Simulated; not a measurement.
# Sn5Ge: single-point calculation

System: Sn5Ge (P3m1, 6 atoms in the cell).
Method: DFT, HSE06, plane waves, PAW (unnamed code).

The structure was built on a prototype by a generator. The run did not end well. The geometry comes from this level: r2SCAN. It belongs to a series of runs on one base structure; here: scf.mixing.preconditioner = kerker.

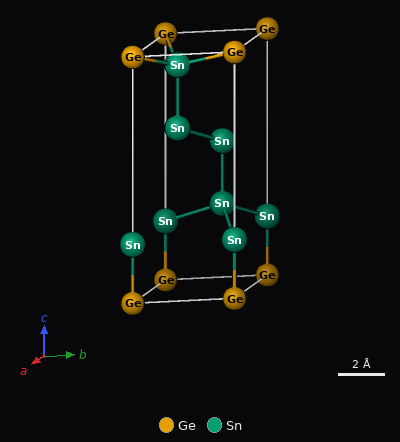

**Figure 1.** The structure (ball-and-stick view of the cell of the calculation, seen slightly off an axis). Near neighbours in the crystal (not all of them lie inside the picture): Ge has 4 Sn at 2.66 to 2.74 Å; Sn has 4 Sn at 2.81 to 2.84 Å; Sn has 3 Ge at 2.74 Å and 1 Sn at 2.84 Å; Sn has 1 Ge at 2.66 Å and 3 Sn at 2.81 Å.

## Input
```yaml
crystal:
  lattice:
    - [4.5519137648, 0.0, 0.0]
    - [-2.2759568824, 3.9420729561, 0.0]
    - [0.0, 0.0, 11.108431662]
  atoms:
    - { symbol: Ge, position: [0.0, 0.0, -0.0008948989] }
    - { symbol: Sn, position: [0.6666666667, 0.3333333333, 0.6727183715] }
    - { symbol: Sn, position: [0.3333333333, 0.6666666667, 0.3280768598] }
    - { symbol: Sn, position: [0.6666666667, 0.3333333333, 0.9288297054] }
    - { symbol: Sn, position: [0.3333333333, 0.6666666667, 0.5828803769] }
    - { symbol: Sn, position: [0.0, 0.0, 0.2383895853] }
kpoints:
  mp_grid: { grid: [6, 6, 2] }
hamiltonian:
  xc: hse06
scf:
  occupations: { method: fermi_dirac, width: 0.02 }
  n_extra_bands: 5
  mixing: { preconditioner: kerker }
output:
  forces: true
  stress: true
  eigenvalues: true
```

Run as:
```bash
dft run input.yaml --threads 4 --pin off --max-ram 4608MiB --backend cpu --events-out ev --progress --plain --runs-dir out
```

## Output
```
Warning: output.stress: scf.convergence.dr2_threshold = 1e-7 eV (the SCF's general default) is looser than the 6e-10 eV advised for a printed stress (1e-10 eV for each atom of the cell: 6). What an SCF threshold leaves in a stress goes as its square root, and in the free energy as the threshold itself, and one threshold admits the most on a small cell: of the crystals measured, under no hybrid functional and no lock of the moments, on runs that ended without the residual-converged pass, on stresses that held no estimate of that error, the worst erred by over 100 MPa in a component at 1e-7 eV an atom and by under 5 at 1e-10. Set scf.convergence.dr2_threshold to 6e-10 eV or tighter. The threshold is an SCF's pass mark: one that does not reach it within its budget of iterations ends unconverged, or closes short of it on a stop that the run arms, and scf.convergence.dr2_threshold's page says what that costs each kind of run
Warning: output.stress: scf.exx.energy_threshold = 1e-6 eV is looser than the 6e-8 eV advised for a stress under a hybrid functional (1e-8 eV for each atom of the cell: 6). Every SCF of the exchange loop can meet its threshold on dr2 while the loop round them stops early: no threshold on dr2 bounds what that leaves in the stress. Set scf.exx.energy_threshold to 6e-8 eV or tighter. The threshold is the loop's pass mark: a loop that does not reach it within its budget of cycles ends unconverged, and scf.exx.energy_threshold's page has the law
scf.n_extra_bands = 5 over 42 filled bands (N_el = 84.0): the run solves 47 bands
Engine: dft, aarch64-unknown-linux-gnu
Pseudopotentials: kind: paw
Pseudopotential: Ge, paw, valence charge 14, recommended cutoff 420 eV (normal), Ge.paw
Pseudopotential: Sn, paw, valence charge 14, recommended cutoff 420 eV (normal), Sn.paw
Functional definition: HSE06
  parameter a = 0.25
  parameter omega = 0.11/bohr
  exchange = pbe_x - a*pbe_x_sr(omega) + a*exact_x_sr(omega)
  correlation = pbe_c
Crystal: 6 atoms, lattice volume = 199.329 Å³
Basis set: ecut = 420 eV, 3883 PW (Γ), exchange–correlation on 64×64×150 points (8 copies of the dense FFT grid, shifted against one another)
Bands: 47, of which v1, the nominal top of the filled ones, is band 42 counted from 1 (41 counted from 0)
Symmetry: 6 space group operations
Space group: P3m1 (ITA 156), of the structure as read, at distance tolerance 5.8e-5 Å
k-points: 14 of 72 (time reversal used)
Non-local potential: Ge, projectors of the file, l = 0: 2, l = 1: 2, l = 2: 3, l = 3: 1
Non-local potential: Sn, projectors of the file, l = 0: 2, l = 1: 2, l = 2: 2, l = 3: 2
PAW form: soft (Blöchl's): semilocal exchange-correlation on the pseudo side does not see the compensation charge
PAW frozen core: Ge, regenerated for the run's functional, and the local potential with it (the file was generated under x = pbe(κ = 0.804, μ = 0.2195149727645171), c = pbe(β = 0.06672455060314922))
PAW frozen core: Sn, regenerated for the run's functional, and the local potential with it (the file was generated under x = pbe(κ = 0.804, μ = 0.2195149727645171), c = pbe(β = 0.06672455060314922))
PAW one-centre angular grid: Ge, 590 points (default); XC on 64 Gauss nodes
PAW one-centre angular grid: Sn, 590 points (default); XC on 64 Gauss nodes
Initial density: superposition of atomic densities (neutral atoms: chi_scale 0, normalization atom), corrected by the library's trained network
Initial wavefunctions: pseudopotential atomic-orbital guess
Functional: x = pbe(κ = 0.804, μ = 0.2195149727645171), c = pbe(β = 0.06672455060314922), warm-up for x = pbe(κ = 0.804, μ = 0.2195149727645171) + 0.25 (exact − pbe) at short range (hse, ω = 0.20786987370883472 Å⁻¹), c = pbe(β = 0.06672455060314922); HSE06 as pw.x's `hse` composes it (authors' and Libxc's form: `xc: wpbeh`)
SCF iter   1: F=—  HF=-34415.799820 eV  |F-HF|=—  |Δ(HF+E_count)|=         —  Δρ=1.22e-3  dr2=2.51e-2  ethr=1.77e-3  ⟨swp⟩=9.3  Hψ=2893  notcnv=1
SCF iter   2: F=—  HF=-34415.801054 eV  |F-HF|=—  |Δ(HF+E_count)|=   1.23e-3  Δρ=8.07e-4  dr2=1.62e-2  ethr=2.99e-5  ⟨swp⟩=4.8  Hψ=1639  notcnv=0  defer=47
SCF iter   3: F=—  HF=-34415.800016 eV  |F-HF|=—  |Δ(HF+E_count)|=   1.04e-3  Δρ=5.20e-4  dr2=3.00e-3  ethr=1.93e-5  ⟨swp⟩=5.8  Hψ=1650  notcnv=0  defer=30
SCF iter   4: F=—  HF=-34415.799512 eV  |F-HF|=—  |Δ(HF+E_count)|=   5.04e-4  Δρ=3.09e-4  dr2=6.17e-4  ethr=3.57e-6  ⟨swp⟩=5.8  Hψ=1718  notcnv=0  defer=14
SCF iter   5: F=—  HF=-34415.799544 eV  |F-HF|=—  |Δ(HF+E_count)|=   3.11e-5  Δρ=1.08e-4  dr2=2.20e-4  ethr=7.34e-7  ⟨swp⟩=3.6  Hψ=1421  notcnv=0  defer=13
SCF iter   6: F=—  HF=-34415.799545 eV  |F-HF|=—  |Δ(HF+E_count)|=   1.24e-6  Δρ=7.74e-5  dr2=3.38e-5  ethr=2.62e-7  ⟨swp⟩=4.9  Hψ=1464  notcnv=0  defer=8
SCF iter   7: F=—  HF=-34415.799557 eV  |F-HF|=—  |Δ(HF+E_count)|=   1.18e-5  Δρ=4.28e-5  dr2=7.98e-6  ethr=4.02e-8  ⟨swp⟩=4.4  Hψ=1923  notcnv=0  defer=4
SCF iter   8: F=—  HF=-34415.799559 eV  |F-HF|=—  |Δ(HF+E_count)|=   2.43e-6  Δρ=1.81e-5  dr2=1.24e-6  ethr=9.49e-9  ⟨swp⟩=4.1  Hψ=1657  notcnv=0  defer=1
SCF iter   9: F=—  HF=-34415.799560 eV  |F-HF|=—  |Δ(HF+E_count)|=   8.09e-7  Δρ=7.09e-6  dr2=3.36e-7  ethr=1.48e-9  ⟨swp⟩=3.8  Hψ=1629  notcnv=0  defer=1
SCF iter  10: F=—  HF=-34415.799560 eV  |F-HF|=—  |Δ(HF+E_count)|=   2.33e-7  Δρ=2.78e-6  dr2=3.92e-8  ethr=4.00e-10  ⟨swp⟩=4.3  Hψ=1451  notcnv=0  defer=1
SCF iter  11: F=—  HF=-34415.799560 eV  |F-HF|=—  |Δ(HF+E_count)|=   3.32e-8  Δρ=1.83e-6  dr2=7.49e-9  ethr=4.67e-11  ⟨swp⟩=4.5  Hψ=2025  notcnv=0
SCF iter  12: F=—  HF=-34415.799560 eV  |F-HF|=—  |Δ(HF+E_count)|=   2.67e-9  Δρ=6.00e-7  dr2=1.34e-9  ethr=8.91e-12  ⟨swp⟩=4.2  Hψ=1881  notcnv=0
SCF iter  13: F=-34415.799560 eV  HF=-34415.799560 eV  |F-HF|=2.91e-11  |Δ(HF+E_count)|=   1.57e-9  Δρ=2.29e-7  dr2=2.14e-10  ethr=1.59e-12  ⟨swp⟩=3.9  Hψ=1522  notcnv=0
SCF 1 converged in 13 iterations: F = -34415.799560 eV  dr2 = 2.14e-10
  greatest PAW one-centre occupation: 0.998 electrons in one spin orbital (limit 2), on the Ge atom at site 0 (counted from 0), in its partial waves of l = 2
Initial density: handed on by an earlier stage of this run
Initial wavefunctions: those handed on with the density
Functional: x = pbe(κ = 0.804, μ = 0.2195149727645171) + 0.25 (exact − pbe) at short range (hse, ω = 0.20786987370883472 Å⁻¹), c = pbe(β = 0.06672455060314922); HSE06 as pw.x's `hse` composes it (authors' and Libxc's form: `xc: wpbeh`)
Exchange kernel: α = 0.2500, screened, ω = 0.2079 Å⁻¹, Wigner–Seitz truncation, v(0) = 1046.7619 eV·Å³, q-mesh 6×6×2, nearest image of the exchange supercell L = 22.22 Å, pair-density grid 24×24×48, without the augmentation charges, whose exchange is taken in its separable form by FFT convolution over the k-point mesh (sized by the pseudopotential files, 27×27×75 at the most), smooth part of the exact exchange by density-matrix convolution
Frozen-core exchange: fock
iter 1 solved again at ethr=2.50e-5 eV; its pass at ethr=1.00e-1 eV (dr2=2.10e-2 eV) is discarded
SCF iter   1: F=—  HF=-34437.422336 eV  |F-HF|=—  |Δ(HF+E_count)|=         —  Δρ=6.61e-3  dr2=3.55e-2  ethr=2.50e-5  ⟨swp⟩=5.7  Hψ=4097  notcnv=0
SCF iter   2: F=—  HF=-34437.409095 eV  |F-HF|=—  |Δ(HF+E_count)|=   1.32e-2  Δρ=2.97e-3  dr2=1.05e-2  ethr=2.50e-5  ⟨swp⟩=3.0  Hψ=1408  notcnv=0
SCF iter   3: F=—  HF=-34437.407530 eV  |F-HF|=—  |Δ(HF+E_count)|=   1.56e-3  Δρ=1.01e-3  dr2=3.86e-3  ethr=8.68e-6  ⟨swp⟩=2.0  Hψ=1291  notcnv=0
SCF iter   4: F=—  HF=-34437.431960 eV  |F-HF|=—  |Δ(HF+E_count)|=   2.44e-2  Δρ=9.27e-4  dr2=9.30e-4  ethr=1.31e-6  ⟨swp⟩=5.4  Hψ=2382  notcnv=0
SCF iter   5: F=—  HF=-34437.431746 eV  |F-HF|=—  |Δ(HF+E_count)|=   2.14e-4  Δρ=1.67e-4  dr2=1.96e-4  ethr=1.03e-6  ⟨swp⟩=3.0  Hψ=1321  notcnv=0
SCF iter   6: F=—  HF=-34437.431730 eV  |F-HF|=—  |Δ(HF+E_count)|=   1.64e-5  Δρ=4.83e-5  dr2=1.19e-4  ethr=1.56e-7  ⟨swp⟩=3.9  Hψ=1349  notcnv=0
SCF iter   7: F=—  HF=-34437.432355 eV  |F-HF|=—  |Δ(HF+E_count)|=   6.25e-4  Δρ=1.08e-4  dr2=2.00e-5  ethr=4.33e-8  ⟨swp⟩=5.6  Hψ=2144  notcnv=0
SCF iter   8: F=-34437.432351 eV  HF=-34437.432353 eV  |F-HF|=2.02e-6  |Δ(HF+E_count)|=   2.39e-6  Δρ=1.72e-5  dr2=6.28e-6  ethr=2.03e-8  ⟨swp⟩=2.0  Hψ=1261  notcnv=0
SCF 2 stopped early in 8 iterations: F = -34437.432351 eV  dr2 = 6.28e-6
  Residual-converged pass: ⟨swp⟩=5.0  Hψ=2141  notcnv=0  max |occ|·‖R‖ = 6.6e-6 eV (tolerance 6.7e-6 eV)  dr2=5.78e-6  dr2_onsite=3.48e-8  max |Δocc| = 4.7e-8
hybrid outer 1: dexx = +2.904e-2 eV, tail = 1.54e-4 eV
Exchange kernel: α = 0.2500, screened, ω = 0.2079 Å⁻¹, Wigner–Seitz truncation, v(0) = 1046.7619 eV·Å³, q-mesh 6×6×2, nearest image of the exchange supercell L = 22.22 Å, pair-density grid 24×24×48, without the augmentation charges, whose exchange is taken in its separable form by FFT convolution over the k-point mesh (sized by the pseudopotential files, 27×27×75 at the most), smooth part of the exact exchange by density-matrix convolution
Frozen-core exchange: fock
SCF iter   1: F=—  HF=-34437.432022 eV  |F-HF|=—  |Δ(HF+E_count)|=         —  Δρ=3.87e-5  dr2=2.83e-6  ethr=9.19e-7  ⟨swp⟩=5.9  Hψ=1498  notcnv=0
SCF iter   2: F=—  HF=-34437.432030 eV  |F-HF|=—  |Δ(HF+E_count)|=   7.59e-6  Δρ=2.78e-5  dr2=2.59e-6  ethr=3.00e-9  ⟨swp⟩=5.4  Hψ=2310  notcnv=0
SCF iter   3: F=—  HF=-34437.432029 eV  |F-HF|=—  |Δ(HF+E_count)|=   5.12e-7  Δρ=1.76e-5  dr2=1.32e-6  ethr=2.94e-9  ⟨swp⟩=2.0  Hψ=1249  notcnv=0
iter 4 solved again at ethr=1.19e-10 eV; its pass at ethr=1.43e-9 eV (dr2=9.99e-8 eV) is discarded
SCF iter   4: F=—  HF=-34437.432029 eV  |F-HF|=—  |Δ(HF+E_count)|=   1.63e-7  Δρ=4.36e-6  dr2=1.42e-7  ethr=1.19e-10  ⟨swp⟩=4.4  Hψ=2902  notcnv=0  defer=4
SCF iter   5: F=—  HF=-34437.432030 eV  |F-HF|=—  |Δ(HF+E_count)|=   4.47e-7  Δρ=3.03e-6  dr2=6.61e-8  ethr=1.16e-10  ⟨swp⟩=5.7  Hψ=1841  notcnv=0  defer=5
SCF iter   6: F=—  HF=-34437.432030 eV  |F-HF|=—  |Δ(HF+E_count)|=   3.96e-9  Δρ=1.08e-6  dr2=1.45e-8  ethr=7.59e-11  ⟨swp⟩=3.1  Hψ=1407  notcnv=0  defer=1
SCF iter   7: F=—  HF=-34437.432030 eV  |F-HF|=—  |Δ(HF+E_count)|=   1.25e-9  Δρ=6.08e-7  dr2=2.43e-9  ethr=1.45e-11  ⟨swp⟩=4.0  Hψ=1539  notcnv=0
SCF iter   8: F=-34437.432030 eV  HF=-34437.432030 eV  |F-HF|=4.22e-10  |Δ(HF+E_count)|=   9.27e-9  Δρ=3.73e-7  dr2=6.30e-10  ethr=1.64e-12  ⟨swp⟩=5.6  Hψ=2239  notcnv=0  defer=1
SCF 3 converged in 8 iterations: F = -34437.432030 eV  dr2 = 6.30e-10
  Residual-converged pass: ⟨swp⟩=3.5  Hψ=1553  notcnv=0  max |occ|·‖R‖ = 2.6e-7 eV (tolerance 2.7e-7 eV)  dr2=6.29e-10  dr2_onsite=2.17e-10  max |Δocc| = 2.4e-13
```

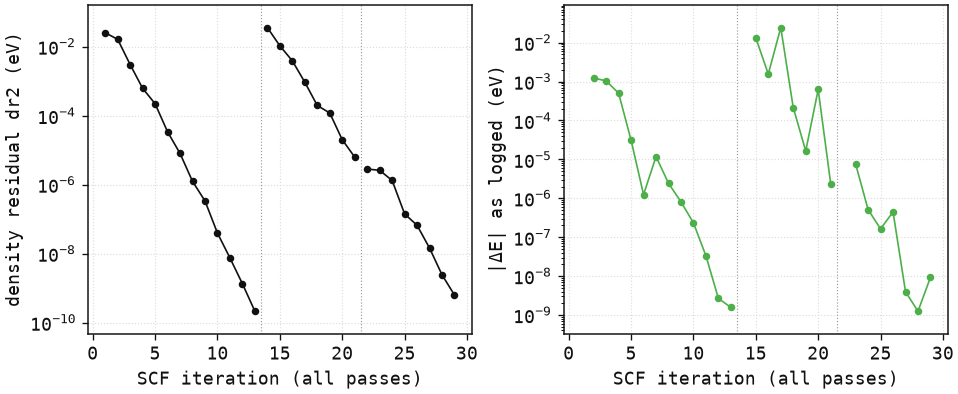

**Figure 2.** Convergence of the self-consistent field: density residual dr2 and size of the energy change against the SCF iteration. The run starts with a semilocal functional; after that each stretch between dotted lines is one SCF of the hybrid functional between two exact rebuilds of the exchange operator by the outer loop. Early passes are stopped at a loose threshold. The passes take 13, 8 and 8 iterations.

```
hybrid outer 2: dexx = +2.757e-6 eV, tail = 7.07e-8 eV, Δε = 4.00e-3 eV (about 1.27e-4 eV left of the loop's levels), ΔF = 3.39e-3 eV/Å (tail 8.81e-4)
```

## Outcome

| quantity | value |
| --- | --- |
| outcome | stopped at the time limit |
| space group (tolerance 0.01 Å) | P3m1 (156) |
| hardware | 4 threads of Arm Neoverse N1, 54 GiB of memory available, shared host |
| wall time | 2.7 min (CPU time 9.8 min) |
| peak memory | 4 GiB |

## Diagnosis

Settings chosen away from the usual ones: scf.mixing.preconditioner = kerker. The run was cut off by its time limit, so the output is incomplete. Warnings of the run: the exchange loop's threshold is looser than advised for the stress; the SCF threshold is looser than advised for the printed stress.
